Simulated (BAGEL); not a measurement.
# CASPT2(8,7)/6-31G(d) (density fitting with cc-pvqz-jkfit, spherical functions) run of [CH3]− (SMILES [CH3-])

Aim: the energy change on altering one bond length of [CH3]− at CASPT2(8,7)/6-31G* (density fitting with cc-pvqz-jkfit, spherical functions), from 2 runs. 

Program for the calculation: BAGEL 1.2.2.

## (1) Starting point

The species is [CH3]− (4 atoms), meant as a singlet with charge -1. As SMILES, `[CH3-]`. The coordinates come from a PBE0-D4/def2-TZVPD relaxation.

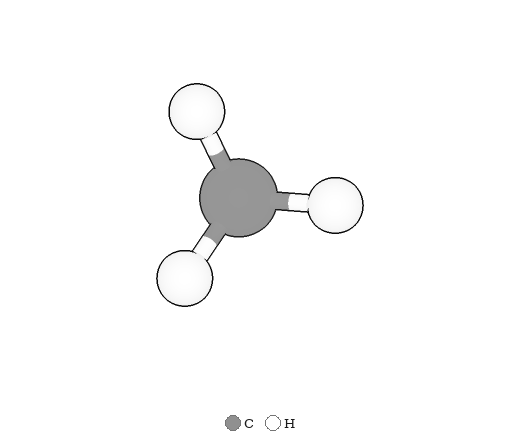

Viewed from a chosen angle; carbon grey, hydrogen white.

## (2) The energy at CASPT2(8,7)/6-31G(d) (density fitting with cc-pvqz-jkfit, spherical functions)

File input.json:

```json
{ "bagel": [

{
  "title": "molecule",
  "basis": "6-31gs.json",
  "df_basis": "cc-pvqz-jkfit",
  "angstrom": true,
  "geometry": [
    { "atom": "C", "xyz": [   -0.146350,   -0.155270,    0.261210 ] },
    { "atom": "H", "xyz": [    0.134550,    0.900100,    0.465250 ] },
    { "atom": "H", "xyz": [   -0.783290,   -0.107350,   -0.647820 ] },
    { "atom": "H", "xyz": [    0.795090,   -0.637480,   -0.078660 ] }
  ]
},
{
  "title": "hf",
  "charge": -1
},
{
  "title": "casscf",
  "nstate": 1,
  "nact": 7,
  "nclosed": 1,
  "charge": -1,
  "maxiter": 200,
  "natocc": true
},
{
  "title": "print",
  "file": "orbitals.molden",
  "orbitals": true
},
{
  "title": "smith",
  "method": "caspt2",
  "ms": true,
  "xms": true,
  "sssr": true,
  "shift": 0.0,
  "ncore": 1
}

]}
```

The basis set 6-31G* is read from a file made from the Basis Set Exchange's data (not shown).

The run is started by

```sh
$ BAGEL_NUM_THREADS=1 BAGEL input.json > input.out
```

What it wrote:

```text
* using 1 threads per process

  ===============================================================
  ===============================================================

  *** Geometry ***

  { "atom" : "C", "xyz" : [     -0.276561,     -0.293418,      0.493615 ] },
  { "atom" : "H", "xyz" : [      0.254263,      1.700942,      0.879195 ] },
  { "atom" : "H", "xyz" : [     -1.480204,     -0.202862,     -1.224202 ] },
  { "atom" : "H", "xyz" : [      1.502502,     -1.204663,     -0.148646 ] },

  Number of auxiliary basis functions:      259

  Since a DF basis is specified, we compute 2- and 3-index integrals:
    o Being stored without compression. Storage requirement is 0.001 GB

  Number of basis functions:       20
  Number of electrons      :        9

    * METHOD: MOLECULE                             0.03

  *** RHF ***

  === Nuclear Repulsion ===
     9.4756652257

      * DIIS with orbital gradients will be used.

  === RHF iteration (6-31gs.json) ===
      0        -39.35306527          0.05251415           0.00
      1        -39.44588773          0.02097410           0.00
      2        -39.46563198          0.00230604           0.00
      3        -39.46595531          0.00028680           0.00
      4        -39.46597283          0.00012712           0.00
      5        -39.46597788          0.00002869           0.00
      6        -39.46597810          0.00000463           0.00
      7        -39.46597811          0.00000082           0.00
      8        -39.46597811          0.00000030           0.00
      9        -39.46597811          0.00000002           0.00
     10        -39.46597811          0.00000001           0.00
    * SCF iteration converged.

    * Permanent dipole moment:
           (   -0.306251,    -0.324940,     0.546653) a.u.

    * METHOD: HF                                   0.03

  ---------------------------
      CASSCF calculation
  ---------------------------

    * nstate   :      1
    * nclosed  :      1
    * nact     :      7
    * nvirt    :     12
  === CASSCF iteration (6-31gs.json) ===

    * Using the second-order algorithm

      0  0       -39.48581911     5.85e-03      0.01

      1  0       -39.52064346     2.88e-03      0.02

      2  0       -39.52310248     9.33e-04      0.03

      3  0       -39.52339359     4.87e-04      0.02

      4  0       -39.52345428     2.60e-04      0.02

      5  0       -39.52346790     1.34e-04      0.02

      6  0       -39.52347109     6.62e-05      0.02

      7  0       -39.52347187     3.14e-05      0.02

      8  0       -39.52347206     1.44e-05      0.02

      9  0       -39.52347212     6.45e-06      0.02

     10  0       -39.52347213     2.86e-06      0.02

     11  0       -39.52347213     1.30e-06      0.02

     12  0       -39.52347213     6.34e-07      0.02

     13  0       -39.52347213     3.45e-07      0.02

     14  0       -39.52347213     2.04e-07      0.02

     15  0       -39.52347213     1.24e-07      0.02

     16  0       -39.52347213     7.58e-08      0.02

     17  0       -39.52347213     4.57e-08      0.02

     18  0       -39.52347213     2.72e-08      0.02

     19  0       -39.52347213     1.59e-08      0.02

     20  0       -39.52347213     9.25e-09      0.02

    * Second-order optimization converged. *

     guess   0:   closed 1111...              open .......

  === FCI iteration ===

      0  0       -39.46545626     9.40e-03      0.00
      1  0       -39.51944060     2.84e-03      0.00
      2  0       -39.52317681     7.91e-04      0.00
      3  0       -39.52345663     1.63e-04      0.00
      4  0       -39.52347136     3.92e-05      0.00
      5  0       -39.52347210     7.63e-06      0.00
      6  0       -39.52347213     1.61e-06      0.00
      7  0       -39.52347213     3.96e-07      0.00
      8  0       -39.52347213     9.16e-08      0.00
      9  0       -39.52347213     2.23e-08      0.00
     10  0       -39.52347213     6.57e-09      0.00
     11  0       -39.52347213     1.65e-09      0.00
     12  0       -39.52347213     3.29e-10      0.00
     13  0 *     -39.52347213     5.87e-11      0.00

     * ci vector, state   0, <S^2> = 0.0000
       2222...    -0.9839027819
       22.2..2     0.0641091461
       222..2.     0.0641090616
       2.222..     0.0588293475

    * METHOD: CASSCF                               0.51

    * METHOD: PRINT                                0.00

  === SMITH program ===

    * freezing 1 orbital

    * Approximate memory requirement for SMITH calulation per MPI process:
      o Storage requirement for T-amplitude, lambda, and residual is 0.00 GB
      o Storage requirement for MO integrals is 0.00 GB
    * Calculating and saving rdm4f

    * Zeroth order energy : state  0       -1.9306860148

    * CASPT2 iteration is performed using redundant basis

      ---- iteration ----

        0    -0.08249059     0.01573265      0.02
        1    -0.08371577     0.00183226      0.02
        2    -0.08374722     0.00022845      0.02
        3    -0.08374765     0.00004016      0.02
        4    -0.08374766     0.00000595      0.02
        5    -0.08374766     0.00000092      0.02

      -------------------

    * CASPT2 energy : state  0      -39.6072197984
        reference weight              0.9736216094

    * METHOD: SMITH                                0.40

  ===============================================================
```

Wall time 1.1 s (1 thread of Arm Neoverse V2, shared host).

## (3) The distorted shape, same level

File input.json:

```json
{ "bagel" : [

{
  "title" : "molecule",
  "basis" : "6-31gs.json",
  "df_basis" : "cc-pvqz-jkfit",
  "angstrom" : true,
  "geometry" : [
    { "atom" : "C", "xyz" : [    0.617976,   -0.212774,    1.352043 ] },
    { "atom" : "H", "xyz" : [    0.898876,    0.842596,    1.556083 ] },
    { "atom" : "H", "xyz" : [   -0.783290,   -0.107350,   -0.647820 ] },
    { "atom" : "H", "xyz" : [    1.559416,   -0.694984,    1.012173 ] }
  ]
},
{
  "title" : "hf",
  "charge" : -1
},
{
  "title" : "casscf",
  "nstate" : 1,
  "nact" : 7,
  "nclosed" : 1,
  "charge" : -1,
  "maxiter" : 200,
  "natocc" : true
},
{
  "title" : "print",
  "file" : "orbitals.molden",
  "orbitals" : true
},
{
  "title" : "smith",
  "method" : "caspt2",
  "ms" : true,
  "xms" : true,
  "sssr" : true,
  "shift" : 0.0,
  "ncore" : 1
}

]}
```

The basis set 6-31G* is read from a file made from the Basis Set Exchange's data (not shown).

The run is started by

```sh
$ BAGEL_NUM_THREADS=1 BAGEL input.json > input.out
```

What it wrote:

```text
* using 1 threads per process

  ===============================================================
  ===============================================================

  *** Geometry ***

  { "atom" : "C", "xyz" : [      1.167805,     -0.402085,      2.554991 ] },
  { "atom" : "H", "xyz" : [      1.698629,      1.592276,      2.940571 ] },
  { "atom" : "H", "xyz" : [     -1.480204,     -0.202862,     -1.224202 ] },
  { "atom" : "H", "xyz" : [      2.946869,     -1.313329,      1.912730 ] },

  Number of auxiliary basis functions:      259

  Since a DF basis is specified, we compute 2- and 3-index integrals:
    o Being stored without compression. Storage requirement is 0.001 GB

  Number of basis functions:       20
  Number of electrons      :        9

    * METHOD: MOLECULE                             0.03

  *** RHF ***

  === Nuclear Repulsion ===
     7.6765031903

      * DIIS with orbital gradients will be used.

  === RHF iteration (6-31gs.json) ===
      0        -39.23165960          0.04572155           0.00
      1        -39.30984434          0.02264642           0.00
      2        -39.33650633          0.00351650           0.00
      3        -39.33802473          0.00096335           0.00
      4        -39.33817836          0.00044001           0.00
      5        -39.33822308          0.00023451           0.00
      6        -39.33823974          0.00005919           0.00
      7        -39.33824066          0.00001515           0.00
      8        -39.33824071          0.00000297           0.00
      9        -39.33824071          0.00000050           0.00
     10        -39.33824071          0.00000010           0.00
     11        -39.33824071          0.00000002           0.00
     12        -39.33824071          0.00000001           0.00
     13        -39.33824071          0.00000000           0.00
    * SCF iteration converged.

    * Permanent dipole moment:
           (   -2.050114,    -0.306292,    -1.623951) a.u.

    * METHOD: HF                                   0.03

  ---------------------------
      CASSCF calculation
  ---------------------------

    * nstate   :      1
    * nclosed  :      1
    * nact     :      7
    * nvirt    :     12
  === CASSCF iteration (6-31gs.json) ===

    * Using the second-order algorithm

      0  0       -39.38191171     1.51e-02      0.01

      1  0       -39.41425133     5.12e-03      0.03

      2  0       -39.41709487     1.65e-03      0.03

      3  0       -39.41726455     6.66e-04      0.03

      4  0       -39.41729076     2.84e-04      0.03

      5  0       -39.41729568     1.25e-04      0.03

      6  0       -39.41729664     5.54e-05      0.03

      7  0       -39.41729683     2.47e-05      0.03

      8  0       -39.41729687     1.10e-05      0.03

      9  0       -39.41729688     4.90e-06      0.03

     10  0       -39.41729688     2.18e-06      0.03

     11  0       -39.41729688     9.75e-07      0.03

     12  0       -39.41729688     4.35e-07      0.03

     13  0       -39.41729688     1.95e-07      0.03

     14  0       -39.41729688     8.70e-08      0.03

     15  0       -39.41729688     3.90e-08      0.03

     16  0       -39.41729688     1.75e-08      0.03

     17  0       -39.41729688     7.82e-09      0.02

    * Second-order optimization converged. *

     guess   0:   closed 1111...              open .......

  === FCI iteration ===

      0  0       -39.32290759     9.23e-03      0.00
      1  0       -39.39454466     4.54e-03      0.00
      2  0       -39.41378298     1.94e-03      0.00
      3  0       -39.41681022     6.91e-04      0.00
      4  0       -39.41721883     2.59e-04      0.00
      5  0       -39.41727488     1.05e-04      0.00
      6  0       -39.41728839     6.31e-05      0.00
      7  0       -39.41729492     4.50e-05      0.00
      8  0       -39.41729668     1.55e-05      0.00
      9  0       -39.41729685     4.76e-06      0.00
     10  0       -39.41729688     1.87e-06      0.00
     11  0       -39.41729688     7.77e-07      0.00
     12  0       -39.41729688     2.82e-07      0.00
     13  0       -39.41729688     7.81e-08      0.00
     14  0       -39.41729688     2.13e-08      0.00
     15  0       -39.41729688     6.90e-09      0.00
     16  0       -39.41729688     2.16e-09      0.00
     17  0       -39.41729688     6.74e-10      0.00
     18  0       -39.41729688     1.89e-10      0.00
     19  0 *     -39.41729688     5.68e-11      0.00

     * ci vector, state   0, <S^2> = 0.0000
       2222...    -0.9376642294
       222.2..     0.3034241575
       22.2..2     0.0654350588
       2.22.2.     0.0653090624

    * METHOD: CASSCF                               0.48

    * METHOD: PRINT                                0.00

  === SMITH program ===

    * freezing 1 orbital

    * Approximate memory requirement for SMITH calulation per MPI process:
      o Storage requirement for T-amplitude, lambda, and residual is 0.00 GB
      o Storage requirement for MO integrals is 0.00 GB
    * Calculating and saving rdm4f

    * Zeroth order energy : state  0       -1.6951485885

    * CASPT2 iteration is performed using redundant basis

      ---- iteration ----

        0    -0.07809864     0.01282700      0.02
        1    -0.07901442     0.00140683      0.02
        2    -0.07903486     0.00017608      0.02
        3    -0.07903514     0.00002730      0.02
        4    -0.07903515     0.00000453      0.02
        5    -0.07903515     0.00000069      0.02

      -------------------

    * CASPT2 energy : state  0      -39.4963320352
        reference weight              0.9727124782

    * METHOD: SMITH                                0.40

  ===============================================================
```

Run time: 1.1 s. Hardware: 1 thread of Arm Neoverse V2, shared host.

## (4) Outcome

Level: CASPT2(8,7)/6-31G* (density fitting with cc-pvqz-jkfit, spherical functions), 1 core orbital frozen.

```
                                                         quantity         value
                                        first shape: total energy  -39.60722 Eh
                                    distorted shape: total energy  -39.49633 Eh
energy change with the C1–H3 bond stretched from 1.111 to 2.444 Å      3.017 eV
```

In words: With the C1–H3 bond stretched from 1.111 to 2.444 Å the energy rises by 3.02 eV (70 kcal/mol). The first shape isn't relaxed at this level, so the change isn't measured from a minimum.
